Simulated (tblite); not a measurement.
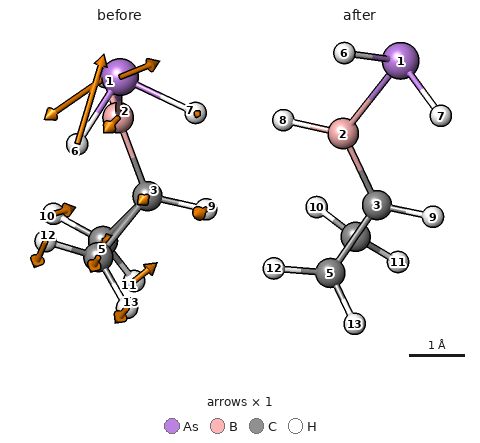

The structure of C3H8AsB before (left) and after (right) a relaxation, at one scale. The orange arrows give the displacements, at their true length.

The picture is a ball-and-stick view, seen from a free direction.

The calculation used GFN2-xTB geometry optimisation, gas phase in tblite. 

Question: Summarise the run.

Answer: Over 114 geometry steps the energy falls by 0.650 eV. The atom that moves furthest after the best rigid fit is an H atom (1.76 Å). By element the largest moves are H 1.76 Å, As 0.92 Å, B 0.58 Å, C 0.49 Å. Near-neighbour distances that change, for instance: As–H 1.569 → 1.503 Å, As–B 2.047 → 2.001 Å, B–C 1.577 → 1.540 Å, C–H 1.115 → 1.080 Å. Bond angles that change, for instance: H–C–H 122.0° → 113.7°, H–C–H 121.4° → 113.9°, C–C–H 112.9° → 119.1°. Groups turn about As–B by about 80°, B–C by about 80°.

Cost: the GFN2-xTB geometry optimisation behind this (13 atoms in its input) took 1.3 s of wall time on one thread of Intel Xeon at 2.5 GHz, with a peak memory of 0.18 GiB. The host was shared with other jobs.
